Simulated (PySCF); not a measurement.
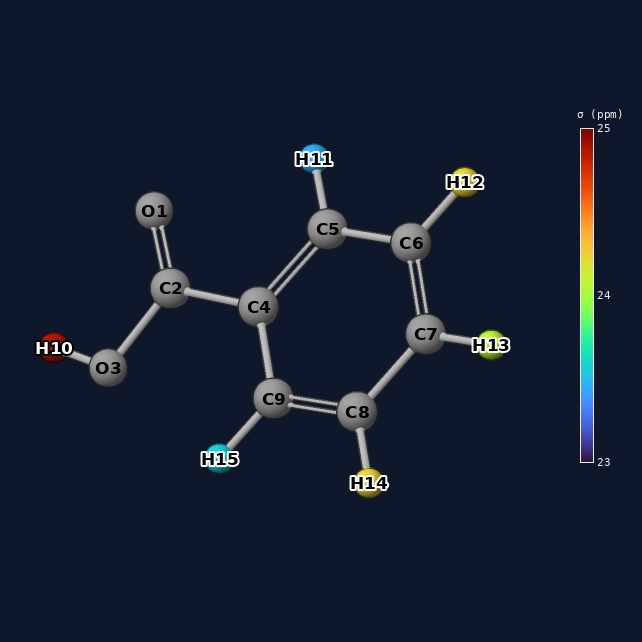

Atoms are coloured by their isotropic NMR shieldings (H only, the others grey). The computed structure is the end point of a PBE0-D3(BJ)/def2-TZVP optimisation. No frequency run is at hand to confirm it as a minimum. Properties computed with GIAO WP04/pcSseg-2 NMR shielding, non-relativistic, IEF-PCM chloroform (PySCF 2.14.0).

List the isotropic NMR shieldings of the H atoms.

```json
{"atom": "H10", "σ (ppm)": "24.85"}
{"atom": "H11", "σ (ppm)": "23.46"}
{"atom": "H12", "σ (ppm)": "24.22"}
{"atom": "H13", "σ (ppm)": "24.06"}
{"atom": "H14", "σ (ppm)": "24.25"}
{"atom": "H15", "σ (ppm)": "23.57"}
```

Timing: the WP04/pcSseg-2 NMR shielding run behind this (15 atoms in its input) needed 1.9 min of wall time on 2 threads of AMD EPYC, with a peak memory of 2.7 GiB. The host was shared with other jobs, which can slow a run.
